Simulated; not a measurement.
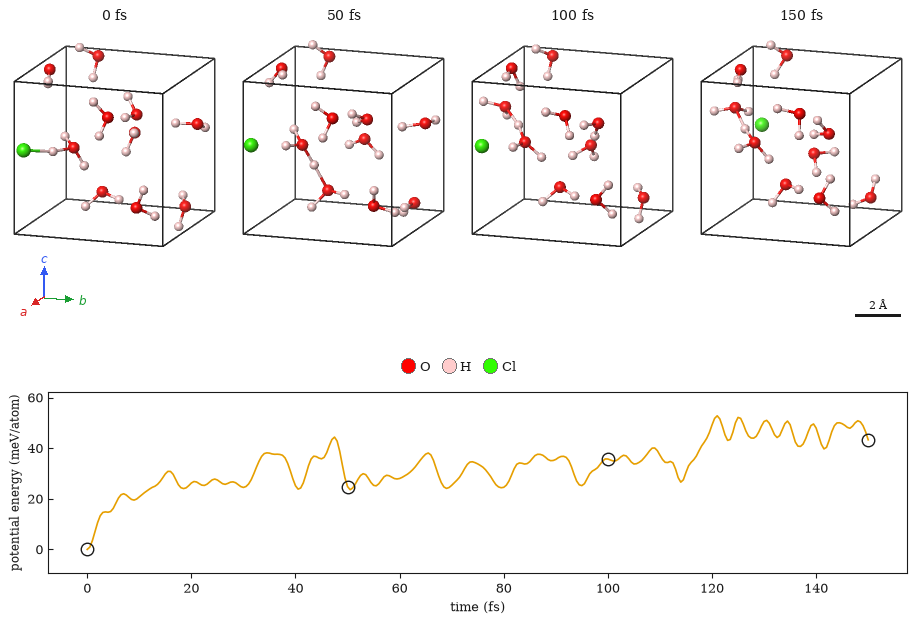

Molecular dynamics of a periodic cell with 10 H2O + 1 HCl at 1.025 g/cm³, 150 fs long. Frames and the history of the run. The picture is a ball-and-stick view of the simulation cell, seen slightly off an axis. Atoms that leave the cell re-enter on the other side.

All numbers below come from an electronic-structure code, DFT PBE-D3(BJ), scalar-relativistic, plane waves, PAW. Set-up: plane-wave cutoff 420 eV; k-point mesh 1 × 1 × 1; Fermi-Dirac smearing 0.02 eV; low-accuracy preset; Langevin thermostat (NVT); set temperature 500 K; time step 0.5 fs; friction 0.02 per fs.

### What happens in this trajectory?

In the second half of the run the atoms are, in the root-mean-square, this far from where they began (common drift taken out): H 0.78 Å, O 0.47 Å, Cl 0.26 Å. The heavy atoms stay within a fraction of a molecule's size of their starting places, while the hydrogen atoms travel further, as molecules turn; so short a run doesn't tell a liquid from a solid. Bond changes: 2 H–O bonds form between 75 fs and 138 fs; one H–O bond breaks at about 124 fs. The mean temperature in the second half is 464 K (standard deviation 64 K). The potential energy still changes at the end, so equilibrium isn't shown. The potential energy in the second half lies on average 39.1 meV per atom above the first frame.

Limits of the set-up: the program's low-accuracy preset was used; the periodic images lie only 7.1 Å apart, so the values are limited by the cell's size.

Cost: 19 min on 1 thread of Intel(R) Xeon(R) Processor @ 2.50GHz (Skylake/Cascade Lake), on a shared host, peak memory 0.42 GiB.
